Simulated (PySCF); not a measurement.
# Si₂NH₇O: geometry relaxation (part 1 of 2)

The run: geometry relaxation of Si₂NH₇O, SMILES O[SiH2]N[SiH3]. Method and program: PBE0-D3(BJ)/def2-SVP geometry optimisation, gas phase (PySCF 2.14.0).

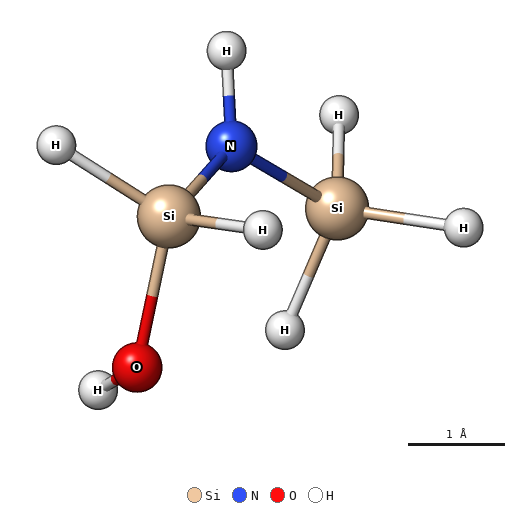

**Figure 1.** The structure as given in the input (ball-and-stick view, seen at a tilt). Bond lengths as drawn: H–N 1.00 Å, H–O 0.95 Å, H–Si 1.43 to 1.47 Å, N–Si 1.75 Å and O–Si 1.64 Å.

## Input
```
{"job": {"xc": "PBE0", "basis": "def2-SVP", "d3": "d3bj", "grid": 2, "kind": "geom", "shake": 0.01}, "charge": 0, "multiplicity": 1}
Si     1.329647     0.215371     0.620634
N     -0.118325    -0.718554     0.328283
Si    -1.631918    -0.233961    -0.396403
O      1.597840     1.237364    -0.639714
H      2.385296    -0.742293     0.769528
H      1.183649     1.195250     1.712870
H     -0.164192    -1.535977     0.910820
H     -2.351007     0.713762     0.443963
H     -2.370394    -1.466122    -0.553872
H     -1.302121     0.393279    -1.663855
H      1.474213     0.913383    -1.521956
```

The first line tells a small driver script what to run in PySCF; the rest is the geometry in Å.

Run on 1 CPU thread, shared host.

Launched with:
```bash
OMP_NUM_THREADS=1 python <driver script> task.json out
```

## Output
```
step   0  E = -712.56910440  max force = 0.026143
step   1  E = -712.57597660  max force = 0.003175
step   2  E = -712.57630351  max force = 0.001534
step   3  E = -712.57637826  max force = 0.000922
step   4  E = -712.57641885  max force = 0.000672
step   5  E = -712.57648545  max force = 0.001511
step   6  E = -712.57655609  max force = 0.001501
step   7  E = -712.57661482  max force = 0.001267
step   8  E = -712.57666521  max force = 0.000849
step   9  E = -712.57671377  max force = 0.001310
step  10  E = -712.57678281  max force = 0.001783
step  11  E = -712.57665252  max force = 0.003284
step  12  E = -712.57688405  max force = 0.001896
step  13  E = -712.57690368  max force = 0.001031
step  14  E = -712.57692048  max force = 0.001115
step  15  E = -712.57697071  max force = 0.000316
step  16  E = -712.57701670  max force = 0.000623
step  17  E = -712.57711926  max force = 0.001684
step  18  E = -712.57728693  max force = 0.003083
step  19  E = -712.57750313  max force = 0.004048
step  20  E = -712.57774121  max force = 0.002457
step  21  E = -712.57787530  max force = 0.001254
step  22  E = -712.57791859  max force = 0.001246
step  23  E = -712.57798103  max force = 0.001174
step  24  E = -712.57802399  max force = 0.000967
step  25  E = -712.57805912  max force = 0.000527
step  26  E = -712.57807595  max force = 0.000384
step  27  E = -712.57807867  max force = 0.000165
optimisation converged
```

## Trajectory as extended XYZ (Å, eV, eV/Å), 28 frames, from step=0 to step=27
```
11
Properties=species:S:1:pos:R:3:forces:R:3 step=0 energy=-19389.99297
Si    1.3296    0.2154    0.6206   -1.3443   0.5265  -0.3859
N    -0.1183   -0.7186    0.3283    0.3979   0.5467  -0.0513
Si   -1.6319   -0.2340   -0.3964    1.2159  -0.1365   0.6120
O     1.5978    1.2374   -0.6397    0.0719   0.6031   0.0627
H     2.3853   -0.7423    0.7695    0.9313  -0.7884   0.4208
H     1.1837    1.1952    1.7129    0.1696  -0.0353   0.4899
H    -0.1642   -1.5360    0.9108   -0.1027  -0.5923   0.2168
H    -2.3510    0.7138    0.4440   -0.5835   0.5094   0.3256
H    -2.3704   -1.4661   -0.5539   -0.7047  -0.6849  -0.2231
H    -1.3021    0.3933   -1.6639   -0.0382   0.3608  -0.7767
H     1.4742    0.9134   -1.5220   -0.0132  -0.3091  -0.6907
11
Properties=species:S:1:pos:R:3:forces:R:3 step=1 energy=-19390.17997
Si    1.3265    0.2351    0.6227    0.1095   0.0759   0.1541
N    -0.1020   -0.7115    0.3464   -0.0748  -0.0413   0.0410
Si   -1.6056   -0.2091   -0.3819   -0.1134   0.0382  -0.0598
O     1.5821    1.2322   -0.6832   -0.0498  -0.0237   0.0204
H     2.4310   -0.7291    0.8955    0.0607  -0.1145  -0.0970
H     1.2637    1.1438    1.8077   -0.0790   0.0697  -0.1633
H    -0.1263   -1.6126    0.8199    0.0021   0.0528  -0.0786
H    -2.3975    0.7608    0.4413    0.0526  -0.0003   0.0209
H    -2.4530   -1.4193   -0.5951    0.0263  -0.0521   0.0234
H    -1.3587    0.4388   -1.7067    0.0469  -0.0046   0.0249
H     1.5311    0.8289   -1.5570    0.0189  -0.0002   0.1139
11
Properties=species:S:1:pos:R:3:forces:R:3 step=2 energy=-19390.18886
Si    1.3278    0.2335    0.6280    0.0417  -0.0113   0.0789
N    -0.1063   -0.7063    0.3455    0.0137  -0.0109   0.0665
Si   -1.6105   -0.2078   -0.3827   -0.0408   0.0235  -0.0279
O     1.5811    1.2321   -0.6733   -0.0123   0.0461  -0.0232
H     2.4341   -0.7420    0.8810   -0.0197  -0.0306  -0.0417
H     1.2540    1.1634    1.7896   -0.0359   0.0293  -0.0317
H    -0.1313   -1.6105    0.8094    0.0059  -0.0235  -0.0382
H    -2.3946    0.7595    0.4493    0.0106   0.0026   0.0011
H    -2.4456   -1.4287   -0.5921    0.0122  -0.0070   0.0110
H    -1.3527    0.4430   -1.7029    0.0037   0.0004   0.0043
H     1.5353    0.8218   -1.5421    0.0209  -0.0185   0.0010
11
Properties=species:S:1:pos:R:3:forces:R:3 step=3 energy=-19390.19090
Si    1.3235    0.2355    0.6299    0.0162  -0.0451   0.0199
N    -0.1058   -0.7123    0.3474    0.0025   0.0283   0.0474
Si   -1.6087   -0.2050   -0.3794   -0.0041  -0.0146   0.0004
O     1.5756    1.2308   -0.6752   -0.0090   0.0356  -0.0174
H     2.4298   -0.7428    0.8752   -0.0160   0.0093   0.0022
H     1.2329    1.1786    1.7782   -0.0030   0.0067   0.0044
H    -0.1278   -1.6225    0.7990    0.0111  -0.0169  -0.0363
H    -2.3870    0.7594    0.4607   -0.0027   0.0049  -0.0037
H    -2.4409   -1.4273   -0.5921   -0.0057   0.0068   0.0006
H    -1.3460    0.4533   -1.6946   -0.0092  -0.0012  -0.0018
H     1.5458    0.8101   -1.5395    0.0200  -0.0139  -0.0157
11
Properties=species:S:1:pos:R:3:forces:R:3 step=4 energy=-19390.19200
Si    1.3240    0.2384    0.6304   -0.0263  -0.0146  -0.0345
N    -0.1066   -0.7069    0.3447   -0.0167   0.0266   0.0333
Si   -1.6159   -0.2056   -0.3760    0.0310  -0.0057   0.0170
O     1.5866    1.2312   -0.6760   -0.0046   0.0053  -0.0066
H     2.4247   -0.7452    0.8772   -0.0076   0.0139   0.0223
H     1.2242    1.1882    1.7722    0.0131  -0.0058   0.0132
H    -0.1228   -1.6242    0.7816    0.0166  -0.0231  -0.0285
H    -2.3948    0.7526    0.4706   -0.0049   0.0025  -0.0030
H    -2.4414   -1.4325   -0.5876   -0.0065   0.0063  -0.0001
H    -1.3631    0.4586   -1.6899   -0.0092  -0.0018  -0.0063
H     1.5764    0.8032   -1.5375    0.0152  -0.0036  -0.0066
11
Properties=species:S:1:pos:R:3:forces:R:3 step=5 energy=-19390.19381
Si    1.3193    0.2448    0.6281   -0.0449   0.0238  -0.0777
N    -0.1082   -0.7037    0.3384   -0.0345   0.0234   0.0089
Si   -1.6265   -0.2051   -0.3665    0.0338  -0.0011   0.0236
O     1.6041    1.2286   -0.6830    0.0011  -0.0450   0.0173
H     2.4133   -0.7402    0.8912    0.0095   0.0110   0.0386
H     1.1998    1.2075    1.7569    0.0215  -0.0126   0.0164
H    -0.1088   -1.6367    0.7407    0.0238  -0.0125  -0.0217
H    -2.4034    0.7397    0.4968   -0.0013   0.0005   0.0002
H    -2.4452   -1.4359   -0.5808   -0.0074   0.0030  -0.0015
H    -1.3942    0.4744   -1.6763   -0.0040  -0.0040  -0.0072
H     1.6410    0.7844   -1.5360    0.0022   0.0136   0.0032
11
Properties=species:S:1:pos:R:3:forces:R:3 step=6 energy=-19390.19574
Si    1.3120    0.2532    0.6228   -0.0382   0.0513  -0.0772
N    -0.1114   -0.6979    0.3262   -0.0370   0.0053  -0.0085
Si   -1.6426   -0.2042   -0.3536    0.0166   0.0074   0.0231
O     1.6333    1.2208   -0.6933    0.0182  -0.0749   0.0333
H     2.3965   -0.7316    0.9206    0.0157   0.0036   0.0341
H     1.1695    1.2313    1.7353    0.0124  -0.0106   0.0079
H    -0.0877   -1.6505    0.6784    0.0244  -0.0038  -0.0132
H    -2.4145    0.7213    0.5350    0.0046  -0.0001   0.0015
H    -2.4538   -1.4394   -0.5716   -0.0029   0.0001  -0.0014
H    -1.4410    0.4957   -1.6578    0.0021  -0.0043  -0.0061
H     1.7310    0.7591   -1.5323   -0.0158   0.0262   0.0064
11
Properties=species:S:1:pos:R:3:forces:R:3 step=7 energy=-19390.19734
Si    1.3030    0.2607    0.6158   -0.0111   0.0443  -0.0351
N    -0.1152   -0.6938    0.3104   -0.0227  -0.0061  -0.0167
Si   -1.6591   -0.2016   -0.3399   -0.0079   0.0070   0.0190
O     1.6687    1.2067   -0.7041    0.0345  -0.0651   0.0344
H     2.3763   -0.7218    0.9597    0.0117  -0.0007   0.0157
H     1.1349    1.2556    1.7092   -0.0062  -0.0023  -0.0048
H    -0.0644   -1.6638    0.6074    0.0162   0.0000  -0.0074
H    -2.4202    0.7038    0.5779    0.0082   0.0017   0.0003
H    -2.4656   -1.4391   -0.5630    0.0008  -0.0005  -0.0014
H    -1.4889    0.5199   -1.6370    0.0051  -0.0027  -0.0040
H     1.8218    0.7314   -1.5269   -0.0286   0.0246   0.0001
11
Properties=species:S:1:pos:R:3:forces:R:3 step=8 energy=-19390.19871
Si    1.2936    0.2664    0.6085    0.0114   0.0159   0.0221
N    -0.1190   -0.6914    0.2907    0.0009  -0.0102  -0.0169
Si   -1.6755   -0.1973   -0.3258   -0.0227   0.0023   0.0131
O     1.7122    1.1862   -0.7124    0.0437  -0.0252   0.0188
H     2.3522   -0.7121    1.0070    0.0042  -0.0018  -0.0048
H     1.0930    1.2805    1.6779   -0.0227   0.0057  -0.0148
H    -0.0403   -1.6757    0.5275    0.0026  -0.0012  -0.0051
H    -2.4194    0.6884    0.6242    0.0081   0.0038  -0.0017
H    -2.4804   -1.4348   -0.5552    0.0029  -0.0001  -0.0008
H    -1.5364    0.5470   -1.6141    0.0041  -0.0011  -0.0020
H     1.9111    0.7007   -1.5188   -0.0326   0.0118  -0.0080
11
Properties=species:S:1:pos:R:3:forces:R:3 step=9 energy=-19390.20003
Si    1.2849    0.2699    0.6030    0.0156  -0.0183   0.0674
N    -0.1210   -0.6921    0.2691    0.0245  -0.0065  -0.0120
Si   -1.6884   -0.1926   -0.3130   -0.0232  -0.0033   0.0056
O     1.7575    1.1643   -0.7154    0.0460   0.0225  -0.0078
H     2.3282   -0.7025    1.0553   -0.0018   0.0006  -0.0177
H     1.0451    1.3031    1.6449   -0.0284   0.0095  -0.0166
H    -0.0177   -1.6863    0.4471   -0.0108  -0.0034  -0.0060
H    -2.4101    0.6773    0.6677    0.0047   0.0048  -0.0021
H    -2.4957   -1.4274   -0.5478    0.0024  -0.0001   0.0014
H    -1.5773    0.5726   -1.5923   -0.0007  -0.0009  -0.0003
H     1.9859    0.6715   -1.5090   -0.0283  -0.0050  -0.0120
11
Properties=species:S:1:pos:R:3:forces:R:3 step=10 energy=-19390.20191
Si    1.2743    0.2746    0.5965    0.0017  -0.0469   0.0917
N    -0.1206   -0.6937    0.2355    0.0439   0.0084  -0.0064
Si   -1.7040   -0.1880   -0.2953   -0.0148  -0.0044  -0.0019
O     1.8236    1.1361   -0.7132    0.0464   0.0603  -0.0357
H     2.2938   -0.6875    1.1201   -0.0025   0.0075  -0.0231
H     0.9723    1.3329    1.5949   -0.0251   0.0069  -0.0098
H     0.0128   -1.6956    0.3300   -0.0227  -0.0100  -0.0076
H    -2.3897    0.6623    0.7266   -0.0007   0.0042  -0.0016
H    -2.5158   -1.4194   -0.5320   -0.0005  -0.0006   0.0051
H    -1.6359    0.6030   -1.5626   -0.0085  -0.0029   0.0003
H     2.0804    0.6332   -1.4910   -0.0171  -0.0224  -0.0109
11
Properties=species:S:1:pos:R:3:forces:R:3 step=11 energy=-19390.19836
Si    1.2395    0.2932    0.5614   -0.0471  -0.0956   0.1689
N    -0.1205   -0.6850    0.1059    0.0849   0.1235  -0.0860
Si   -1.7586   -0.1850   -0.2292    0.0205   0.0175  -0.0171
O     2.0624    1.0391   -0.6745   -0.0287   0.0546  -0.0940
H     2.1427   -0.6289    1.3171    0.0552   0.0513  -0.0231
H     0.7467    1.4300    1.3773   -0.0188  -0.0132   0.0488
H     0.0988   -1.6526   -0.1073   -0.0592  -0.0736   0.0051
H    -2.3087    0.5868    0.9258   -0.0096  -0.0013  -0.0051
H    -2.5723   -1.4172   -0.4533   -0.0097   0.0003   0.0105
H    -1.8699    0.6860   -1.4419   -0.0175  -0.0154  -0.0064
H     2.4311    0.4913   -1.3717    0.0299  -0.0481  -0.0017
11
Properties=species:S:1:pos:R:3:forces:R:3 step=12 energy=-19390.20466
Si    1.2584    0.2841    0.5820   -0.0298  -0.0638   0.0975
N    -0.1189   -0.6895    0.1700    0.0589   0.0449  -0.0225
Si   -1.7324   -0.1845   -0.2629    0.0045   0.0071  -0.0061
O     1.9481    1.0893   -0.6976    0.0232   0.0572  -0.0459
H     2.2257   -0.6596    1.2234    0.0130   0.0222  -0.0209
H     0.8512    1.3817    1.4953   -0.0152  -0.0024   0.0102
H     0.0596   -1.6871    0.1125   -0.0347  -0.0251  -0.0079
H    -2.3506    0.6297    0.8278   -0.0056   0.0033  -0.0033
H    -2.5463   -1.4160   -0.4905   -0.0050  -0.0001   0.0076
H    -1.7559    0.6453   -1.5079   -0.0146  -0.0083  -0.0033
H     2.2524    0.5645   -1.4426    0.0053  -0.0350  -0.0054
11
Properties=species:S:1:pos:R:3:forces:R:3 step=13 energy=-19390.20519
Si    1.2532    0.2851    0.5800   -0.0333  -0.0379   0.0518
N    -0.1165   -0.6829    0.1315    0.0530   0.0227  -0.0385
Si   -1.7439   -0.1805   -0.2526    0.0138   0.0115   0.0007
O     2.0133    1.0659   -0.6767   -0.0257   0.0442  -0.0412
H     2.1968   -0.6475    1.2691    0.0049   0.0121   0.0008
H     0.7937    1.3947    1.4529    0.0094  -0.0060   0.0208
H     0.0727   -1.6726    0.0038   -0.0274  -0.0120  -0.0039
H    -2.3254    0.6234    0.8652   -0.0023   0.0051  -0.0040
H    -2.5592   -1.4144   -0.4622   -0.0035  -0.0002   0.0077
H    -1.8203    0.6566   -1.4910   -0.0041  -0.0111  -0.0046
H     2.3268    0.5301   -1.4103    0.0151  -0.0284   0.0104
11
Properties=species:S:1:pos:R:3:forces:R:3 step=14 energy=-19390.20565
Si    1.2637    0.2766    0.5967   -0.0155   0.0215  -0.0560
N    -0.1105   -0.6858    0.1500    0.0080  -0.0573  -0.0023
Si   -1.7269   -0.1771   -0.2737    0.0055   0.0006   0.0112
O     1.9657    1.0910   -0.6750   -0.0279   0.0264   0.0029
H     2.2431   -0.6595    1.2268   -0.0317  -0.0223   0.0269
H     0.8289    1.3595    1.5164    0.0360   0.0004   0.0028
H     0.0477   -1.6882    0.0944    0.0078   0.0362  -0.0105
H    -2.3278    0.6609    0.8087    0.0055   0.0095  -0.0017
H    -2.5494   -1.4097   -0.4629    0.0003  -0.0006   0.0063
H    -1.7735    0.6245   -1.5363    0.0065  -0.0065  -0.0036
H     2.2304    0.5656   -1.4357    0.0056  -0.0079   0.0241
```

The PBE0-D3(BJ)/def2-SVP geometry optimisation behind this (11 atoms in its input) took 2.2 min of wall time on one thread of Arm Neoverse V1, with a peak memory of 0.51 GiB. The machine was shared with other jobs.
